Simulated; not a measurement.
## Electronic structure of SnGeH₆ in real space

Input file:

```
crystal:
  lattice:
    - [3.2204014685, 1.8592996532, 2.0984360326]
    - [-3.2204014685, 1.8592996532, 2.0984360326]
    - [0.0, -3.718599311, 2.0984360285]
  atoms:
    - { symbol: Sn, position: [0.5, 0.5, 0.5] }
    - { symbol: Ge, position: [0.0, 0.0, 0.0] }
    - { symbol: H, position: [0.9066556296, 0.2761246707, 0.2761246707] }
    - { symbol: H, position: [0.2761246707, 0.9066556296, 0.2761246707] }
    - { symbol: H, position: [0.2761246707, 0.2761246707, 0.9066556296] }
    - { symbol: H, position: [0.0933443704, 0.7238753293, 0.7238753293] }
    - { symbol: H, position: [0.7238753293, 0.0933443704, 0.7238753293] }
    - { symbol: H, position: [0.7238753293, 0.7238753293, 0.0933443704] }
kpoints:
  mp_grid: { grid: [8, 8, 8] }
  band_path:
    path:
      - [0.0, 0.0, 0.0]
      - [0.5, 0.0, 0.0]
      - [0.5, -0.5, 0.5]
      - [0.3789624859, -0.6210375141, 0.3789624859]
      - [0.5, -0.5, 0.0]
    npoints: 1
hamiltonian:
  xc: r2scan
  dispersion: rvv10
scf:
  occupations: { method: fermi_dirac, width: 0.03 }
  n_extra_bands: 6
output:
  forces: true
  stress: true
  eigenvalues: true
  write_density: true
  write_potential: true
  elf: true
  volumetric_format: npy
```

Run with:

```sh
dft run input.yaml --threads 4 --pin off --max-ram 4608MiB --backend cpu --events-out ev --progress --plain --runs-dir out
```

Below, planes, directions and counts refer to the conventional cell (a = 6.44 Å, b = 6.44 Å, c = 6.30 Å, α = 90.00°, β = 90.00°, γ = 120.00°).

Space group R-3m; a cell that goes back to a database of computed crystals (as listed there, or changed since), not necessarily the ambient phase; started from the LaAlH6-166 prototype, which need not be the ambient phase.

Theory: DFT, r2SCAN+rVV10, plane waves, PAW.

The density is the valence pseudo-density of a PAW calculation; it isn't the true density close to the nuclei.

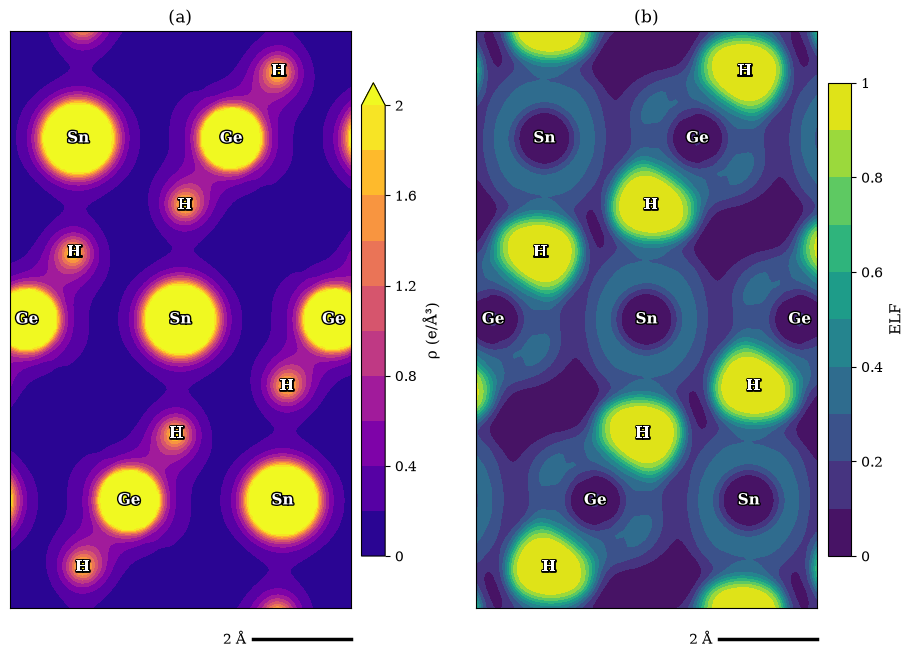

Figure 1. (a) valence charge density (pseudo); (b) ELF on the (110) plane of the conventional cell.

**Read the bonding off the picture.**

- The section cuts through Sn, Ge and H sites.
- Ge–H (1.68 Å): ρ is about 0.76 e/Å³ halfway; the ELF climbs to about 1 towards the hydrogen.
- Sn–H (2.35 Å): the density is about 0.29 e/Å³ at the midpoint; the ELF climbs to about 1 towards the hydrogen.
- Sn–H (2.58 Å): the density is about 0.19 e/Å³ at the midpoint; the ELF climbs to about 1 towards the hydrogen.
- Between the atoms the lowest density in this plane is 0.02 e/Å³.

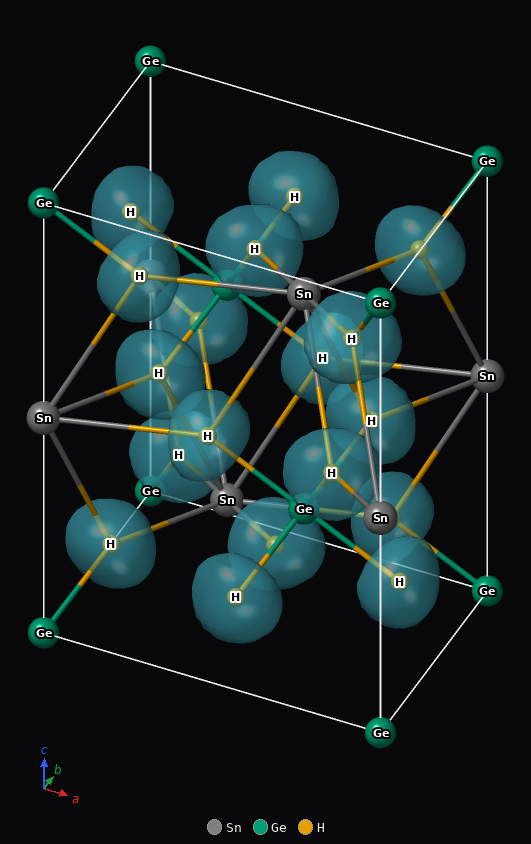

Figure 2. Isosurface of the electron localisation function at 0.9 (cyan), seen at an oblique angle. Core shells and regions of very low density are left out. Sticks mark near contacts.

**What do the ELF domains correspond to?**

The ELF exceeds this value in 18 regions around hydrogen nuclei, counted in one cell of 24 atoms. Regions shared between cells count once.

Time and hardware: the r2SCAN+rVV10 single point behind this (8 atoms in its input) took 12 s (wall time) on 4 threads of Intel Xeon Platinum 8259CL (Skylake/Cascade Lake), with a peak memory of 0.73 GiB. The host was shared, so the time is rough. The program was a development build.
